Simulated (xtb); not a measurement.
# C2H6SSi (SMILES CC([SiH3])=S) at GFN2-xTB (hess scc accuracy 0.3)

Wanted: the harmonic vibrations of C2H6SSi. 

Program for the calculation: xtb 6.7.1.

6 further runs of the same task are left out: 6 set aside as unsound or not needed.

## (1) The structure to begin with

The species is C2H6SSi (10 atoms), meant as a singlet with charge 0. As SMILES, `CC([SiH3])=S`. Geometry: optimised at GFN2-xTB.

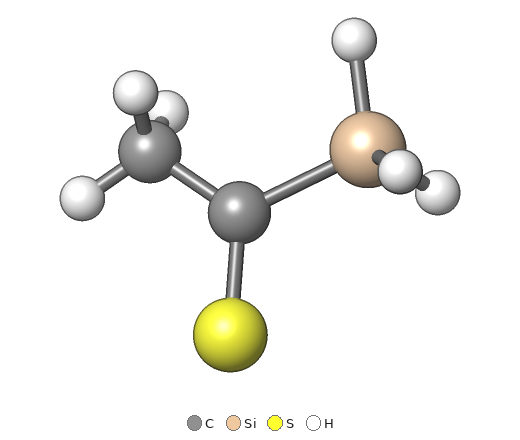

Viewed from a chosen angle; carbon grey, silicon light orange, sulfur yellow, hydrogen white.

## (2) Vibrational wavenumbers at GFN2-xTB (hess scc accuracy 0.3)

input.inp

```
$hess
   sccacc=0.3
$end
```

start.xyz

```xyz
10
start
C     -0.268375     1.257407    -0.689942
C     -0.659288    -0.010417    -0.022271
Si     0.669509    -1.185090     0.670559
S     -2.225908    -0.430363     0.129331
H      0.384785     1.038111    -1.535839
H     -1.136664     1.814839    -1.036835
H      0.304988     1.873265     0.004494
H      0.564799    -2.440592    -0.067278
H      0.394545    -1.366685     2.092269
H      1.971599    -0.550474     0.455512
```

Launch:

```sh
$ xtb start.xyz --hess --gfn 2 -I input.inp > out.txt 2> xtb.err
```

The log of the run:

```text
* xtb version 6.7.1
[...]
          :  # basis functions                  34          :
[...]
          :  # electrons                        24          :
[...]
          :  Hamiltonian                  GFN2-xTB          :
[...]
          :  net charge                          0          :
          :  unpaired electrons                  0          :
[...]
   *** convergence criteria satisfied after 13 iterations ***
[...]
         ::                     SUMMARY                     ::
         :::::::::::::::::::::::::::::::::::::::::::::::::::::
         :: total energy             -12.278586425416 Eh    ::
         :: gradient norm              0.000035171912 Eh/a0 ::
         :: HOMO-LUMO gap              1.202911743713 eV    ::
         ::.................................................::
         :: SCC energy               -12.413917211619 Eh    ::
         :: -> isotropic ES            0.017676822278 Eh    ::
         :: -> anisotropic ES          0.002285524130 Eh    ::
         :: -> anisotropic XC          0.008007192058 Eh    ::
         :: -> dispersion             -0.006481932764 Eh    ::
         :: repulsion energy           0.135330786203 Eh    ::
         :: add. restraining           0.000000000000 Eh    ::
         :: total charge               0.000000000000 e     ::
         :::::::::::::::::::::::::::::::::::::::::::::::::::::
[...]
        12        2.0000           -0.3470177              -9.4428 (HOMO)
        13                         -0.3028117              -8.2399 (LUMO)
[...]
     #   Z          covCN         q      C6AA      α(0)
     1   6 C        3.813    -0.107    22.523     6.755
     2   6 C        2.828    -0.013    28.338     8.723
     3  14 Si       3.749     0.445    98.335    18.980
     4  16 S        1.145    -0.264   150.526    20.746
     5   1 H        0.924     0.058     2.225     2.333
     6   1 H        0.925     0.061     2.192     2.315
     7   1 H        0.924     0.058     2.223     2.331
     8   1 H        0.919    -0.073     4.697     3.390
     9   1 H        0.919    -0.072     4.679     3.383
    10   1 H        0.918    -0.093     5.310     3.604
[...]
molecular dipole:
                 x           y           z       tot (Debye)
 q only:        1.212       0.110      -0.003
   full:        1.231       0.302      -0.106       3.233
molecular quadrupole (traceless):
[...]
          | TOTAL ENERGY              -12.278586425418 Eh   |
          | TOTAL ENTHALPY            -12.205053221775 Eh   |
          | TOTAL FREE ENERGY         -12.241445432232 Eh   |
          | GRADIENT NORM               0.000035004055 Eh/α |
[...]
```

Standard error:

```text
normal termination of xtb
```

Wall time 0.6 s (1 thread of Intel Xeon at 2.70GHz, shared host).

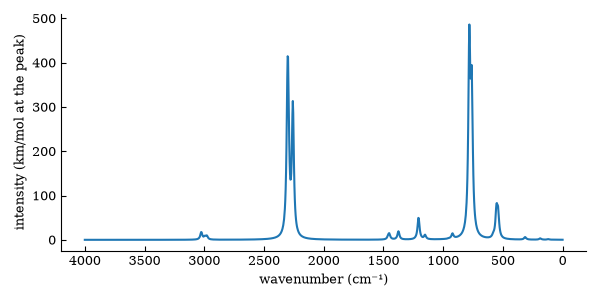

Harmonic infrared spectrum, unscaled, lines broadened by 10 cm⁻¹.

## (3) Outcome

Level: GFN2-xTB (hess scc accuracy 0.3).

| quantity | value |
| --- | --- |
| total energy | -12.27859 Eh |
| dipole moment | 3.23 D |
| HOMO energy | -9.44 eV |
| LUMO energy | -8.24 eV |
| HOMO–LUMO gap | 1.20 eV |
| dispersion energy | -17.02 kJ/mol |
| mean polarisability (D4 model) | 72.6 bohr³ |
| lowest harmonic wavenumber | 28i cm⁻¹ (imaginary) |
| highest harmonic wavenumber | 3025 cm⁻¹ |

What this shows: 1 mode is imaginary (lowest 28i cm⁻¹); so small a value may be numerical noise or a very soft motion. Mulliken charges run from -0.26 on S4 to +0.44 on Si3.
